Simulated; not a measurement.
## Run report: PbF2, single-point calculation

- system: PbF2 (slab, 9 atoms in the cell)
- method: DFT PBE, scalar-relativistic, plane waves, PAW

It belongs to a series of runs on one base structure; here: ramp position: 0.633.

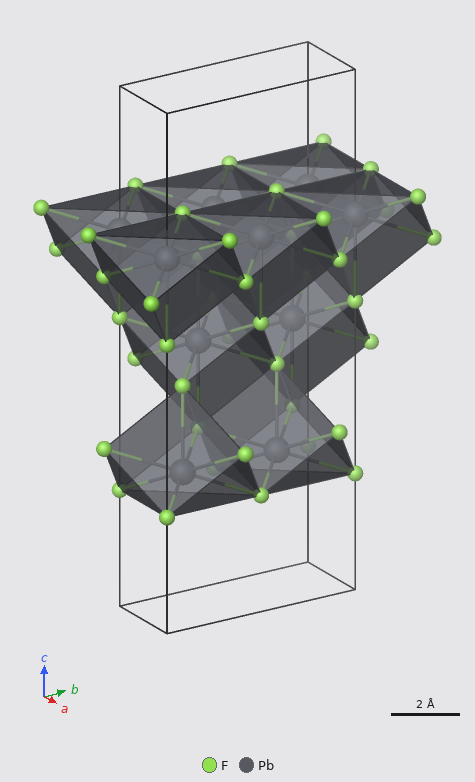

Fig. 1: The structure as given in the input (polyhedral view of the 1 × 2 repeat of the cell, with the vacuum cut short, seen slightly off an axis; polyhedra are completed across the faces of the cell).

Input:
```yaml
crystal:
  lattice:
    - [4.2427419478, 0.0, 0.0]
    - [-2.1213709739, 3.6743223085, 0.0]
    - [0.0, 0.0, 23.6604607353]
  atoms:
    - { symbol: F, position: [0.0, 0.0, 0.3169845289] }
    - { symbol: Pb, position: [0.6666666667, 0.3333333333, 0.3535876231] }
    - { symbol: F, position: [0.3333333333, 0.6666666667, 0.3901907173] }
    - { symbol: F, position: [0.6666666667, 0.3333333333, 0.4633969058] }
    - { symbol: Pb, position: [0.3333333333, 0.6666666667, 0.5] }
    - { symbol: F, position: [0.0, 0.0, 0.5366030942] }
    - { symbol: F, position: [0.3333333333, 0.6666666667, 0.6098092827] }
    - { symbol: Pb, position: [0.0, 0.0, 0.6464123769] }
    - { symbol: F, position: [0.6666666667, 0.3333333333, 0.6830154711] }
basis:
  ecutwfc: 420
kpoints:
  mp_grid: { grid: [9, 9, 1] }
hamiltonian:
  xc: pbe
scf:
  occupations: { method: gaussian, width: 0.05 }
  max_iter: 59
output:
  forces: true
  stress: true
  eigenvalues: true
efield:
  axis: 3
  dipole_correction: true
  ramp_width: 0.04
  ramp_position: 0.633
```

Machine: 2 threads of Arm Neoverse V2, 24 GiB of memory available, shared host.

Launch command:
```bash
dft run input.yaml --threads 2 --pin off --max-ram 5632MiB --backend cpu --events-out ev --progress --plain --runs-dir out
```

Output:
```
Engine: dft, aarch64-unknown-linux-gnu
Pseudopotentials: kind: paw
Pseudopotential: F, paw, valence charge 7, recommended cutoff 420 eV (normal), F.paw
Pseudopotential: Pb, paw, valence charge 14, recommended cutoff 420 eV (normal), Pb.paw
Functional definition: PBE
  parameter kappa = 0.804
  parameter beta = 0.06672455060314922
  exchange = pbe_x(kappa = kappa, mu = beta*pi^2/3)
  correlation = pbe_c(beta = beta)
Crystal: 9 atoms, lattice volume = 368.848 Å³
Basis set: ecut = 420 eV, 7189 PW (Γ), exchange–correlation on 60×60×320 points (8 copies of the dense FFT grid, shifted against one another)
Bands: 51, of which v1, the nominal top of the filled ones, is band 42 counted from 1 (41 counted from 0)
Symmetry: 6 space group operations
k-points: 12 of 81 (time reversal used)
Non-local potential: F, projectors of the file, l = 0: 2, l = 1: 2, l = 2: 1
Non-local potential: Pb, projectors of the file, l = 0: 2, l = 1: 2, l = 2: 2, l = 3: 2
PAW form: soft (Blöchl's): semilocal exchange-correlation on the pseudo side does not see the compensation charge
PAW one-centre angular grid: F, 110 points (default); XC on 64 Gauss nodes
PAW one-centre angular grid: Pb, 590 points (default); XC on 64 Gauss nodes
Initial density: superposition of atomic densities (neutral atoms: chi_scale 0, normalization atom), corrected by the library's trained network
Initial wavefunctions: pseudopotential atomic-orbital guess
Functional: x = pbe(κ = 0.804, μ = 0.2195149727645171), c = pbe(β = 0.06672455060314922)
Error: efield: ion 7 (Pb) at fractional coordinate 0.6464 along the field axis lies inside the sawtooth ramp with 2 of the planes that the density is read on at each end, [0.6205, 0.6855] — the ramp must sit in vacuum (an ion there feels the fictitious reversed slope); set or move the ramp (efield.ramp_position / ramp_width) or move the geometry
```

Outcome:

| quantity | value |
| --- | --- |
| outcome | refused by the program |

The program refused the input: “efield: ion 7 (Pb) at fractional coordinate 0.6464 along the field axis lies inside the sawtooth ramp with 2 of the planes that the density is read on at each end, [0.6205, 0.6855] — the ramp must sit in vacuum (an ion there feels the fictitious reversed slope) …”

Timing: the PBE single point behind this (9 atoms in its input) lasted 0.21 s of wall time on 2 threads of Arm Neoverse V2. The machine was shared, so the time is rough. The program was a development build.
